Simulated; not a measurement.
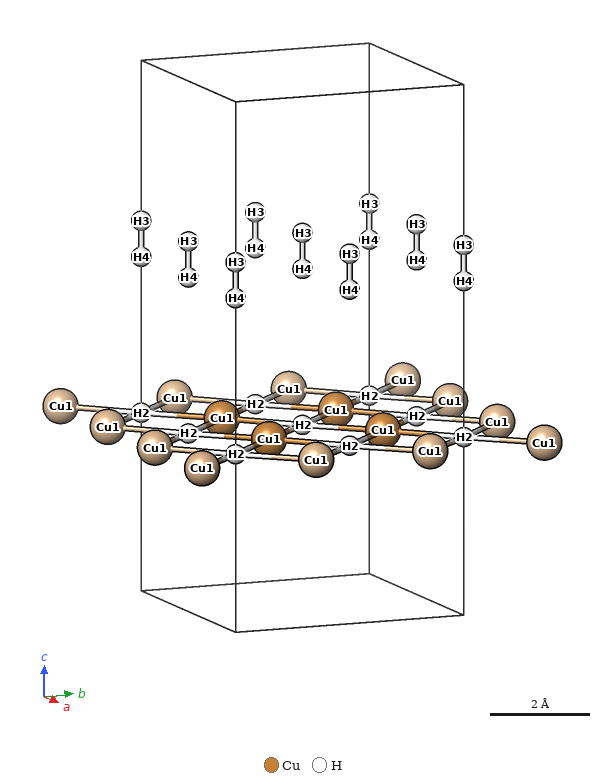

*The input geometry (ball-and-stick view of the 2 × 2 repeat of the cell, with the vacuum cut short, seen slightly off an axis; neighbours outside the cell are drawn fainter; atoms are numbered from 1 in the order of the input).*

**Geometry relaxation of CuH$_{3}$**

System: CuH$_{3}$ (4 atoms in the cell).
Method: DFT PBE, scalar-relativistic, plane waves, PAW, no spin polarisation.

The structure was made by a generator, so it may or may not be a known phase. Figures and captions count atoms from 1; the log counts them from 0 in places.

## Input file
```yaml
crystal:
  lattice:
    - [2.5107104594, 0.0, 0.0]
    - [0.0, 2.5107104594, 0.0]
    - [0.0, 0.0, 31.393522282]
  atoms:
    - { symbol: Cu, position: [0.5, 0.5, 0.213277587] }
    - { symbol: H, position: [0.0, 0.0, 0.2129248895] }
    - { symbol: H, position: [0.0, 0.0, 0.3394303463] }
    - { symbol: H, position: [0.0, 0.0, 0.3156696168] }
  periodic: [true, true, false]
basis:
  ecutwfc: 420
kpoints:
  mp_grid: { grid: [18, 18, 1] }
hamiltonian:
  xc: pbe
scf:
  occupations: { method: gaussian, width: 0.1 }
output:
  forces: true
  stress: true
  eigenvalues: true
  write_density: true
  write_potential: true
  elf: true
  volumetric_format: npy
relax:
  adjacent_minimum: "off"
  f_tol: 0.01
  max_steps: 80
  cell: { stress_2d_tol: 0.02 }
```

Hardware: 1 thread of Arm Neoverse V1, 24 GiB of memory available, shared host.

Run as:
```bash
dft run input.yaml --threads 1 --pin off --max-ram 2048MiB --backend cpu --events-out ev --progress --plain --runs-dir out
```

## What the program printed
```
Engine: dft, aarch64-unknown-linux-gnu
Pseudopotentials: kind: paw
Pseudopotential: Cu, paw, valence charge 19, recommended cutoff 420 eV (normal), Cu.paw
Pseudopotential: H, paw, valence charge 1, recommended cutoff 420 eV (normal), H.paw
Functional definition: PBE
  parameter kappa = 0.804
  parameter beta = 0.06672455060314922
  exchange = pbe_x(kappa = kappa, mu = beta*pi^2/3)
  correlation = pbe_c(beta = beta)
Crystal: 4 atoms, lattice volume = 197.894 Å³
Basis set: ecut = 420 eV, 3841 PW (Γ), exchange–correlation on 36×36×432 points (8 copies of the dense FFT grid, shifted against one another)
Bands: 15, of which v1, the nominal top of the filled ones, is band 11 counted from 1 (10 counted from 0)
Symmetry: 8 space group operations
Space group: P4mm (ITA 99), of the structure as read, at distance tolerance 5.8e-5 Å
k-points: 55 of 324
Non-local potential: Cu, projectors of the file, l = 0: 3, l = 1: 2, l = 2: 3, l = 3: 1
Non-local potential: H, projectors of the file, l = 0: 2, l = 1: 1
PAW form: soft (Blöchl's): semilocal exchange-correlation on the pseudo side does not see the compensation charge
PAW one-centre angular grid: Cu, 590 points (default); XC on 64 Gauss nodes
PAW one-centre angular grid: H, 110 points (default); XC on 64 Gauss nodes
Initial density: superposition of atomic densities (neutral atoms: chi_scale 0, normalization atom), corrected by the library's trained network
Initial wavefunctions: pseudopotential atomic-orbital guess
Functional: x = pbe(κ = 0.804, μ = 0.2195149727645171), c = pbe(β = 0.06672455060314922)
SCF iter   1: F=—  HF=-6672.047083 eV  |F-HF|=—  |Δ(HF+E_count)|=         —  Δρ=2.18e-3  dr2=4.54e-2  ethr=1.77e-3  ⟨swp⟩=8.6  Hψ=6156  notcnv=0
preconditioner: auto → LDOS  [insulator: Δε(μ)=0.261 eV  Ē_g=9.195 eV  σ=0.100 eV  W_gap=0.93  n_scr=18 (ndim 8)  ℏωp=9.9 eV  f_vac=0.771  D(μ)=0.11/eV (n_scr^D=2)  ε∞_Penn≈2.2  β→1.0]
SCF iter   2: F=—  HF=-6672.044443 eV  |F-HF|=—  |Δ(HF+E_count)|=   2.64e-3  Δρ=3.91e-3  dr2=4.25e-2  ethr=2.06e-4  ⟨swp⟩=3.3  Hψ=2122  notcnv=0  defer=4
SCF iter   3: F=—  HF=-6672.038501 eV  |F-HF|=—  |Δ(HF+E_count)|=   5.94e-3  Δρ=4.00e-3  dr2=1.95e-2  ethr=1.93e-4  ⟨swp⟩=2.8  Hψ=2036  notcnv=0  defer=4
SCF iter   4: F=—  HF=-6672.034311 eV  |F-HF|=—  |Δ(HF+E_count)|=   4.19e-3  Δρ=3.40e-4  dr2=9.32e-4  ethr=8.86e-5  ⟨swp⟩=2.3  Hψ=1341  notcnv=0  defer=4
SCF iter   5: F=—  HF=-6672.034173 eV  |F-HF|=—  |Δ(HF+E_count)|=   1.38e-4  Δρ=1.47e-4  dr2=5.35e-5  ethr=4.24e-6  ⟨swp⟩=2.6  Hψ=1328  notcnv=0  defer=4
SCF iter   6: F=—  HF=-6672.034175 eV  |F-HF|=—  |Δ(HF+E_count)|=   2.51e-6  Δρ=2.32e-5  dr2=1.28e-6  ethr=2.43e-7  ⟨swp⟩=2.4  Hψ=1534  notcnv=0  defer=4
SCF iter   7: F=—  HF=-6672.034177 eV  |F-HF|=—  |Δ(HF+E_count)|=   1.58e-6  Δρ=8.01e-6  dr2=1.04e-7  ethr=5.81e-9  ⟨swp⟩=2.7  Hψ=1468  notcnv=0  defer=4
iter 8 did not close the SCF: its close was put off until two iterations running show no level that it waits for move by more than its bar (scf_convergence_deferred on its scf_iter line)
SCF iter   8: F=-6672.034177 eV  HF=-6672.034177 eV  |F-HF|=2.52e-8  |Δ(HF+E_count)|=   2.15e-7  Δρ=2.35e-6  dr2=9.86e-9  ethr=4.55e-10  ⟨swp⟩=16.4  Hψ=7103  notcnv=0
SCF iter   9: F=-6672.034177 eV  HF=-6672.034177 eV  |F-HF|=3.71e-10  |Δ(HF+E_count)|=   3.10e-8  Δρ=1.83e-7  dr2=2.44e-10  ethr=4.48e-11  ⟨swp⟩=7.5  Hψ=5203  notcnv=0
the search or the solves at the SCF's close seem to have found levels that the self-consistency loop had missed (the run counts 1). By its estimate they hold under 1e-12 electrons; where the run keeps them, the occupations were computed again with them
SCF 1 converged in 9 iterations: F = -6672.034177 eV  dr2 = 2.44e-10
  greatest PAW one-centre occupation: 1.000 electrons in one spin orbital (limit 2), on the Cu atom at site 0 (counted from 0), in its partial waves of l = 0
relax step   1: F+E_penalty+E_count = -6672.03417714 eV  Δ(F+E_penalty+E_count) = +0.000e0 eV  max|allowed force component| = 1.330e-3 eV/Å  Δτ_max = 0.0000 Å  P = -0.006 N/m  Ω = 197.894 Å³  fix = [c, alpha, beta]  reactions: c +0.000 N/m  (9 SCF iters, dr2 threshold 1.00e-7 eV, accepted)
Initial density: handed on by an earlier stage of this run
Initial wavefunctions: pseudopotential atomic-orbital guess (no wavefunctions were taken with the density)
iter 1 solved again at ethr=1.26e-6 eV; its pass at ethr=3.10e-3 eV (dr2=2.77e-4 eV) is discarded
SCF iter   1: F=—  HF=-6672.034184 eV  |F-HF|=—  |Δ(HF+E_count)|=         —  Δρ=2.08e-6  dr2=4.74e-9  ethr=1.26e-6  ⟨swp⟩=4.1  Hψ=8564  notcnv=0
eigensolver tolerance schedule: the retry pair's looser diagonalisation over-reported the residual by 58338.73 of it (diagonalisation noise at an unbounded share of the residual, at the tolerance the schedule requests for it); recorded, not acted on — ethr = c·dr2/N_el stays at c = 1.0e-1
preconditioner: auto → LDOS  [insulator: Δε(μ)=0.301 eV  Ē_g=9.105 eV  σ=0.100 eV  W_gap=0.97  n_scr=18 (ndim 8)  ℏωp=9.9 eV  f_vac=0.771  D(μ)=0.05/eV (n_scr^D=2)  ε∞_Penn≈2.2  β→1.0]
SCF iter   2: F=—  HF=-6672.034177 eV  |F-HF|=—  |Δ(HF+E_count)|=   7.27e-6  Δρ=7.19e-6  dr2=5.92e-8  ethr=2.16e-11  ⟨swp⟩=5.1  Hψ=2714  notcnv=0
SCF iter   3: F=—  HF=-6672.034177 eV  |F-HF|=—  |Δ(HF+E_count)|=   6.89e-9  Δρ=1.17e-6  dr2=1.34e-9  ethr=2.16e-11  ⟨swp⟩=2.1  Hψ=1472  notcnv=0
SCF iter   4: F=—  HF=-6672.034177 eV  |F-HF|=—  |Δ(HF+E_count)|=   5.37e-9  Δρ=9.11e-7  dr2=8.68e-10  ethr=6.10e-12  ⟨swp⟩=2.3  Hψ=1176  notcnv=0
SCF iter   5: F=—  HF=-6672.034177 eV  |F-HF|=—  |Δ(HF+E_count)|=   2.21e-9  Δρ=3.25e-7  dr2=1.21e-10  ethr=3.95e-12  ⟨swp⟩=2.3  Hψ=1229  notcnv=0
SCF iter   6: F=-6672.034177 eV  HF=-6672.034177 eV  |F-HF|=1.82e-11  |Δ(HF+E_count)|=  4.44e-10  Δρ=3.76e-8  dr2=1.88e-12  ethr=1.00e-12  ⟨swp⟩=8.3  Hψ=5675  notcnv=0
the search or the solves at the SCF's close seem to have found levels that the self-consistency loop had missed (the run counts 1). By its estimate they hold under 1e-12 electrons; where the run keeps them, the occupations were computed again with them
SCF 2 converged in 6 iterations: F = -6672.034177 eV  dr2 = 1.88e-12
relax step   2: F+E_penalty+E_count = -6672.03417714 eV  Δ(F+E_penalty+E_count) = -1.328e-10 eV  max|allowed force component| = 1.327e-3 eV/Å  Δτ_max = 0.0000 Å  P = -0.006 N/m  Ω = 197.894 Å³  fix = [c, alpha, beta]  reactions: c +0.000 N/m  stress off target by 6.20e-3 N/m on what of the cell is left free  SCF on the basis re-selected at this cell (its energy is not comparable with the rows above)  (6 SCF iters)
```

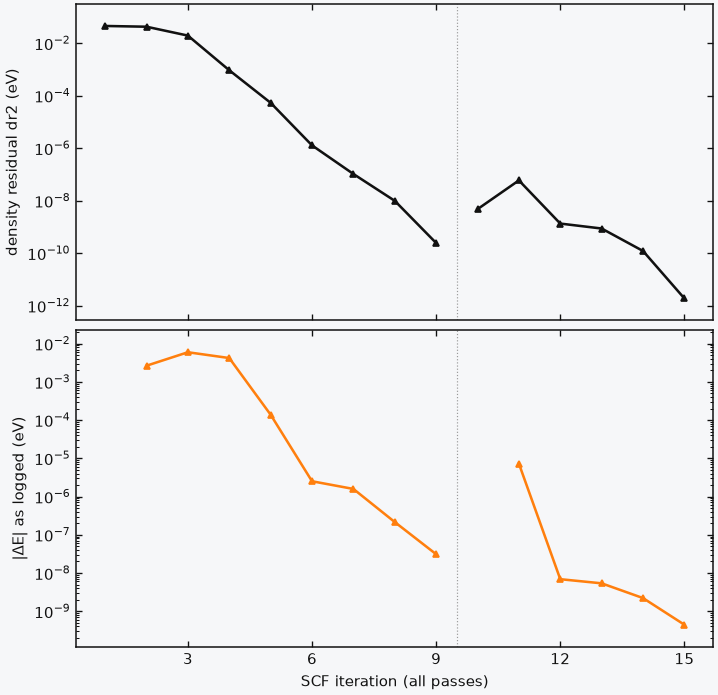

*Convergence of the self-consistent field: density residual dr2 and size of the energy change against the SCF iteration. The dotted lines part the SCF passes of the relaxation: geometry steps, rejected trials and re-solves on a re-selected basis.*

The passes take 9 and 6 iterations.

```
basis re-selected at this cell: Δ(F+E_penalty+E_count) = -1.328e-10 eV, ΔP = +0.000 N/m vs the last step (what re-selecting the basis moved, of the pressure what is left beyond the Pulay correction that the steps carried, after the strain that the cell walked since its last selection, with what the two solves' SCF thresholds leave and, on support functions, any second-order correction that the steps lacked; it is no measure of the basis error at this ecutwfc). This SCF's stress stands 6.20e-3 N/m from its target on what of the cell is left free (relax.cell.stress_2d_tol is 2.00e-2 N/m) and its largest allowed force component is 1.33e-3 eV/Å (relax.f_tol is 1.00e-2 eV/Å): within both
WARN: The output density's exchange-correlation potential varies sharply where the density is thin. Do not read a vacuum level from v_tot or v_xc, or from such a field of the output density. On a cell that repeats whose density bears no net charge and no dipole along the vacuum's axis use v_es (v_loc + v_h of the components); under efield.dipole_correction with no amplitude use v_es + v_field, which holds any external_charges[].barrier, or the levels of the report's work_function block, which leave it out; under a non-zero efield.amplitude the vacuum is tilted and has no level; on a cell that repeats and bears such a dipole with no correction it is tilted too, and efield.dipole_correction with no amplitude gives each side of its ramp a level where efield: is served; in a cell that repeats whose density bears a net charge (total_charge, or a fill off its count) it is curved and has none; of a slab under crystal.periodic whose density bears no net charge use v_es, which has a level on each side, short of where the two are joined; of another it falls or rises all the way out and has none; of a slab beside external_charges read slab_vacuum_level instead, which it has where they leave it neutral. The grid or the basis barely resolves most such structure, and the values can differ between equally converged runs; as a rule a tighter scf.convergence.dr2_threshold does not remove it. Where the density itself ripples (under the LDA too) a higher basis.ecutwfc lessens it. The files hold the spikes' plane waves up to the density's cutoff. Files: v_tot_of_output_density and the like, and their columns of v_z.tsv (output.write_potential); v_xc_of_output_density and the like, and their columns of v_comp_z.tsv (output.write_potential_components). Measured: with its Gaussian average of σ = 0.25 Å subtracted twice, the exchange-correlation potential is over 0.1 eV at 9 of the grid points where the equally averaged density (valence and model cores) is under 1e-3 e/Å³, and 0.135 eV at the most among them, at an averaged density of 3.8e-9 e/Å³. The input density's (outcome.potential() and, of a run that writes arrays, v_tot and v_xc) is over 0.1 eV, so measured, at 2 points of its own thin density, 0.107 eV at the most. See output.write_potential in the manual, Limitations
SCF converged after 6 iterations
Free energy (F): -6672.034177 eV
Harris-Foulkes:  -6672.034177 eV  (|F-HF|=1.82e-11)
Internal energy: -6672.033910 eV  (E = F + TS)
E sigma→0 (E₀):  -6672.034043 eV
Entropy (-TS):   -0.000267 eV (-0.067 meV/atom)
Fermi energy:    -3.756759 eV
--- Per-component energies (eV) ---
  E_band       = -797.024637
  E_kinetic    = 340.064949
  E_local      = -52224.852707  (includes V_loc(G=0)·N_el)
  E_nonlocal   = 399.381931
  E_hartree    = 25649.085552
  E_xc         = -114.933500
  E_vxc        = -148.133097  (∫ρ·V_xc dr)
  E_paw        = -1668.706228  (= ΣΔE_a)
  E_vpaw       = -461.653236  (= ΣTr[D̂ρ^β])
  E_aug_tail   = -0.003428  (compensation charges beyond the density's cutoff)
  E_ewald      = 20947.929522
  E_smearing   = -0.000267  (= −TS)
  E_closure    = -0.000000  (closes the sum)
  Σ components = -6672.034177   (vs F -6672.034177, Δ=0.00e0)
--- Forces (eV/Å), atoms counted from 1 ---
  atom   1  Cu     0.00000000     0.00000000     0.00093517
  atom   2  H      0.00000000     0.00000000    -0.00132719
  atom   3  H      0.00000000     0.00000000    -0.00051909
  atom   4  H      0.00000000     0.00000000     0.00091059
  max |Σ_I F_I| component: 5.19e-7 eV/Å
--- 2D stress c σ (N/m, compression-positive) ---
       -0.006196       0.000000       0.000000
        0.000000      -0.006196       0.000000
        0.000000       0.000000       0.000000
  P = ½ c Tr σ = -0.0062 N/m
--- Band table (eV; the first three rows and the last of 55) ---
  k-point 0: bands = ["-117.2053", "-74.6434", "-74.6434", "-74.4109", "-14.2203", "-11.5406", "-8.6534", "-7.3673", "-6.7513", "-6.7513", "-6.6932", "-4.4631", "-1.3086 (-1.3086°)", "-0.3707", "0.2803"]
  k-point 1: bands = ["-117.2052", "-74.6456", "-74.6432", "-74.4107", "-14.1465", "-11.4955", "-8.6319", "-7.3535", "-6.8165", "-6.7485", "-6.7174", "-4.3445", "-1.2432 (-1.2432°)", "-0.2988", "0.3503"]
  k-point 2: bands = ["-117.2046", "-74.6519", "-74.6427", "-74.4102", "-13.9267", "-11.3630", "-8.5707", "-7.3135", "-6.9811", "-6.7865", "-6.7404", "-4.0172", "-1.0488 (-1.0488°)", "-0.0849", "0.5588"]
  k-point 54: bands = ["-117.1931", "-74.7081", "-74.7081", "-74.3987", "-11.4040", "-8.1834", "-7.5823", "-7.5823", "-6.7566", "-6.1508", "-1.1081", "-0.3388", "-0.3388", "4.2029", "6.0077"]
  ° read free of the cell's end (the report's vacuum.weakly_bound_levels)
--- Relaxed structure (1 steps of the walk, 1 accepted, 1 SCFs on fresh bases) ---
  F+E_penalty+E_count = -6672.03417714 eV   max|allowed force component| = 1.327e-3 eV/Å   (the final SCF, on the basis selected at the relaxed cell)
  cell:  # Å, volume = 197.8943 Å³
    - [2.5107104594, 0.0, 0.0]
    - [0.0, 2.5107104594, 0.0]
    - [0.0, 0.0, 31.393522282]
  atoms:
    - { symbol: Cu, position: [0.5, 0.5, 0.21327758699999996] }
    - { symbol: H, position: [0.0, 0.0, 0.21292488949999996] }
    - { symbol: H, position: [0.0, 0.0, 0.33943034629999996] }
    - { symbol: H, position: [0.0, 0.0, 0.31566961679999994] }
```

## Trajectory as extended XYZ (Å, eV, eV/Å), 2 frames, from step=1 to step=2
```
4
Lattice="2.5107 0.0000 0.0000 0.0000 2.5107 0.0000 0.0000 0.0000 31.3935" Properties=species:S:1:pos:R:3:forces:R:3 step=1 energy=-6672.03418
Cu    1.2554    1.2554    6.6955    0.0000   0.0000   0.0009
H     0.0000    0.0000    6.6845    0.0000   0.0000  -0.0013
H     0.0000    0.0000   10.6559    0.0000   0.0000  -0.0005
H     0.0000    0.0000    9.9100    0.0000   0.0000   0.0009
4
Lattice="2.5107 0.0000 0.0000 0.0000 2.5107 0.0000 0.0000 0.0000 31.3935" Properties=species:S:1:pos:R:3:forces:R:3 step=2 energy=-6672.03418
Cu    1.2554    1.2554    6.6955    0.0000   0.0000   0.0009
H     0.0000    0.0000    6.6845    0.0000   0.0000  -0.0013
H     0.0000    0.0000   10.6559    0.0000   0.0000  -0.0005
H     0.0000    0.0000    9.9100    0.0000   0.0000   0.0009
```

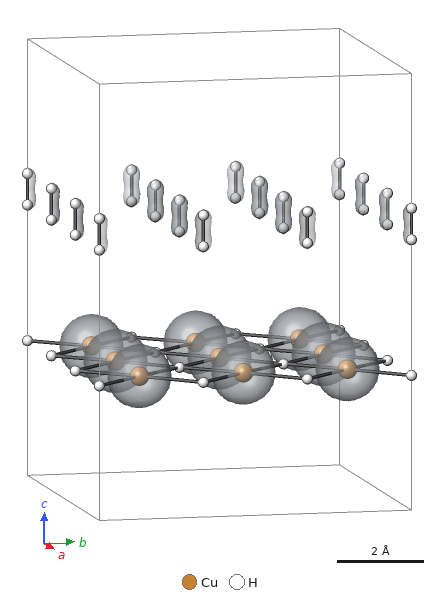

*Isosurface of the valence electron density at 1.5 e/Å³ (grey), seen slightly off an axis. Sticks mark near contacts.*

At this value the density breaks into separate islands; it holds about 70 % of the electrons treated as valence (semicore included). It is pinched off along the Cu–H (1.78 Å) contacts. On the grid the lowest density along these lines, outside the cores, is 1.8 e/Å³ (H–H, 0.75 Å) and 0.46 e/Å³ (Cu–H, 1.78 Å). The plotted fields are those of the smooth pseudo-waves, so they aren't physical inside the PAW spheres.

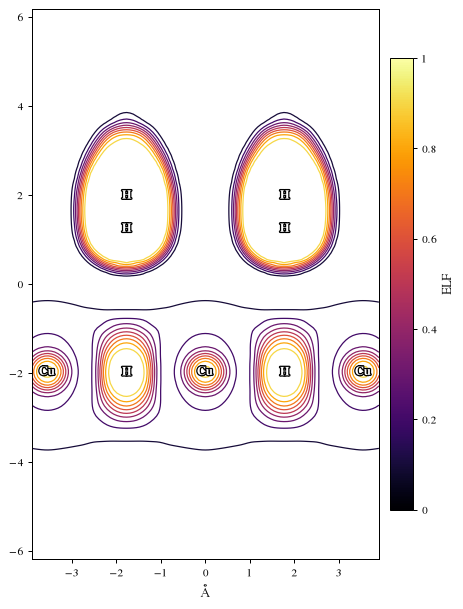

*ELF on the (110) plane of the calculation cell, a cut from vacuum to vacuum.*

Atoms in the plane: Cu and H. H–H (0.75 Å): the ELF peaks at about 1 between the atoms (a covalent bond by its length). Cu–H (1.78 Å): the ELF climbs to about 1 towards the hydrogen, as it does in any bond to H. The strong features right at Cu lie inside the PAW spheres (semicore, d or f shells) and say nothing about bonding.

## Key numbers

- outcome: converged
- electrons treated: 22
- free energy: −6672.0342 eV
- Fermi energy: −3.757 eV
- gap on the k-point mesh: none (metallic)
- final volume: 197.89 Å³
- largest force (length of the vector) at the end: 0.001 eV/Å
- wall time: 48 s
- peak memory: 0.47 GiB

## Remarks

Warnings of the run: the exchange-correlation potential is rough where the density is thin.
